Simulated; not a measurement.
```yaml
crystal:
  lattice:
    - [3.88121, 0.00000, 0.00000]
    - [-1.94060, 3.36122, 0.00000]
    - [0.00000, 0.00000, 18.29361]
  atoms:
    - { symbol: Ga, position: [0.33333, 0.66667, 0.26768] }
    - { symbol: P, position: [0.66667, 0.33333, 0.24599] }
    - { symbol: Ga, position: [0.22222, 0.77778, 0.48780] }
    - { symbol: P, position: [0.55556, 0.44444, 0.46611] }
```

A point of a scan over the structure, not its minimum; PAW files of the earlier set (soft_1).

Computed with DFT PBE+D3(BJ), scalar-relativistic, plane waves, PAW.

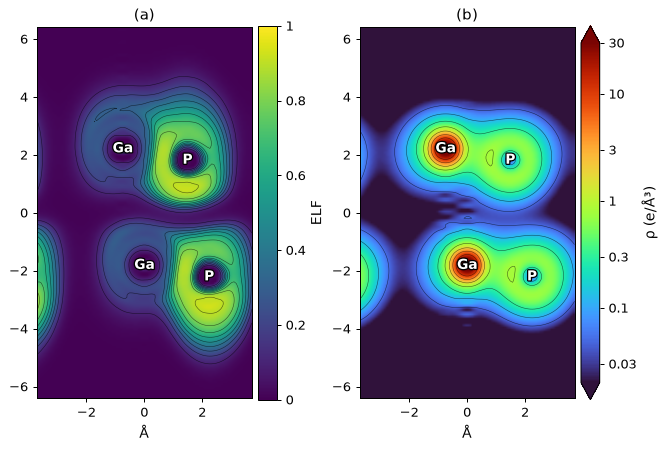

GaP (slab). (a) electron localisation function; (b) valence electron density on the (110) plane of the calculation cell, a cut from vacuum to vacuum.

In a PAW calculation such maps are meaningful between the atoms, not at the nuclei.

What does the map show?

Answer.
- Atoms in the plane: Ga and P.
- Ga–P (2.28 Å): the density is about 0.61 e/Å³ at the midpoint; the ELF peaks at about 0.90 in the valence shell of P, 0.9 Å from its nucleus, and is about 0.75 at the midpoint.
- The density dies away to nearly zero in the vacuum.
- The ELF also peaks beside P, away from the bonds: lone-pair regions.

The PBE+D3(BJ) single point behind this (4 atoms in its input) needed 32 s (wall time) on one thread of Arm Neoverse N1, with a peak memory of 0.42 GiB. The command was `dft run input.yaml --threads 1 --pin off --max-ram 3072MiB --backend cpu --events-out ev --progress --plain --runs-dir out`. The host was shared with other jobs. The program was a development build.
